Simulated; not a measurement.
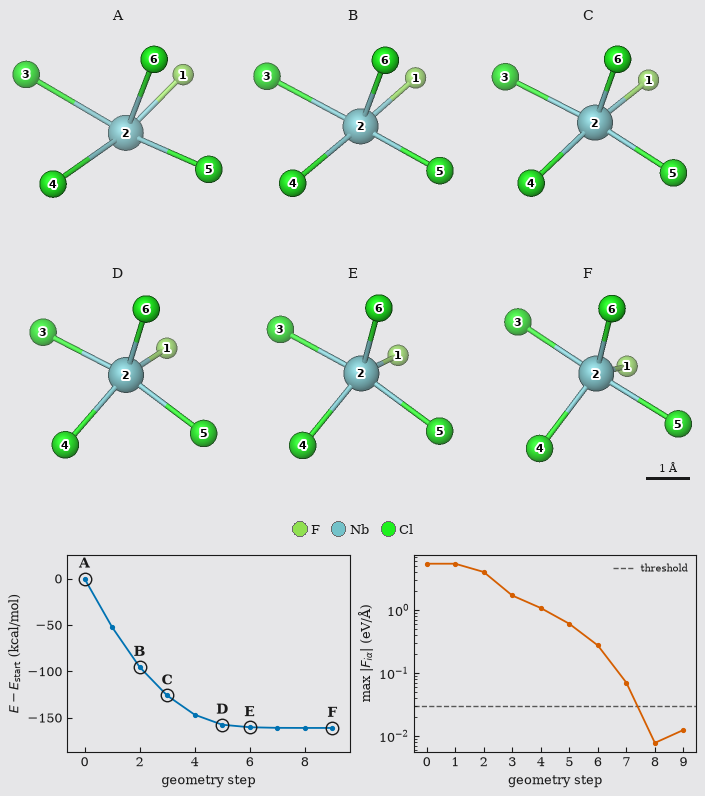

Frames of a relaxation of NbCl$_{4}$F (coarse preliminary run), marked on the history of the run. A ball-and-stick model, seen at a tilt.

The start comes from a force field.

Method: RKS PBE-D4/def2-SVP.

The input:
```yaml
crystal:
  periodic: [false, false, false]
  atoms:
    - {symbol: F, position_ang: [-0.880500, 1.206400, -1.479200]}
    - {symbol: Nb, position_ang: [-0.252400, -0.524500, -0.817200]}
    - {symbol: Cl, position_ang: [-2.005700, -1.197200, 1.152400]}
    - {symbol: Cl, position_ang: [1.031700, -1.958100, 1.255900]}
    - {symbol: Cl, position_ang: [2.099000, 0.746600, -1.010200]}
    - {symbol: Cl, position_ang: [0.050100, 1.662800, 0.852200]}
basis:
  gaussian: {orbitals: def2-SVP}
hamiltonian: {xc: pbe, dispersion: d4}
relax: {f_tol: 0.03, max_steps: 200}
```

Command:
```bash
dft run in.yaml --threads 4 --pin off --events-out ev --progress --plain --max-ram 11315MiB
```

Question: What happens along the run?

Answer: The energy falls by 161.0 kcal/mol in 9 geometry steps. Largest force component: 5.5 eV/Å at the start, 0.013 eV/Å at the end. The atom that moves furthest after the best rigid fit is F1 (1.11 Å). By element the largest moves are F 1.11 Å, Nb 0.94 Å, Cl 0.63 Å. Some distances before and after: Nb2–Cl4 2.829 → 2.284 Å, Nb2–Cl6 2.768 → 2.285 Å, Nb2–Cl3 2.721 → 2.336 Å, Nb2–Cl5 2.680 → 2.336 Å. Bond angles that change, for instance: F1–Nb2–Cl6 62.6° → 122.7°, Cl3–Nb2–Cl5 137.3° → 174.7°, Cl4–Nb2–Cl6 84.8° → 115.0°. The run took 26 s on 4 threads of Arm Neoverse V1 (shared host). From step 0 to 2: Nb2 moves most (0.39 Å), energy −95.2 kcal/mol. From step 2 to 3: Nb2 moves most (0.20 Å), energy −30.8 kcal/mol. From step 3 to 5: F1 moves most (0.39 Å), energy −31.5 kcal/mol. From step 5 to 6: F1 moves most (0.20 Å), energy −2.73 kcal/mol. From step 6 to 9: F1 moves most (0.32 Å), energy −0.75 kcal/mol.

| step | E − E(0), kcal/mol | largest force component, eV/Å |
| --- | --- | --- |
| 0 | 0.00 | 5.4926 |
| 1 | -52.18 | 5.4918 |
| 2 | -95.22 | 4.0615 |
| 3 | -125.97 | 1.7175 |
| 4 | -146.66 | 1.0873 |
| 5 | -157.48 | 0.6110 |
| 6 | -160.20 | 0.2769 |
| 7 | -160.84 | 0.0709 |
| 8 | -160.95 | 0.0078 |
| 9 | -160.95 | 0.0126 |
